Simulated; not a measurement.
# States layer by layer in honeycomb ZnO under blue phosphorene

The density of states of honeycomb ZnO under blue phosphorene, projected onto the atoms of each layer (PBE-D3(BJ), 18 × 18 k-points in the plane). Symbols along the top name the layers, the dashed line is the valence edge. The brightest or darkest 1 % of values share one colour.

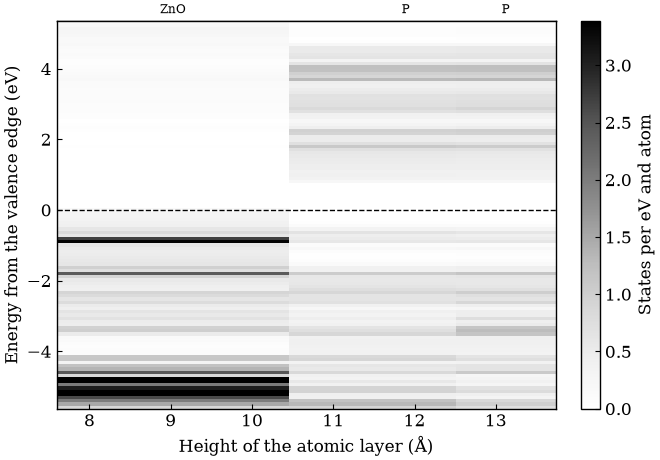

On this mesh of k-points the gap is 0.76 eV, and no layer has states in it. In the top 1 eV of the valence band the ZnO layer at 9.0 Å has the most states per atom (0.90 per eV), in the lowest 1 eV of the conduction band the P layers at 11.9 and 13.1 Å (0.44). Both sheets share one cell in the plane, so at least one of them is strained.

Unless a measurement is named, the values are calculated.

The run (SCF, bands and DOS, PBE-D3(BJ), ZnP2O, 4 atoms, k-mesh 18×18×1, cutoff 420 eV) took 43 s on 2 threads of Intel Xeon at 2.50GHz (Skylake/Cascade Lake), shared host.
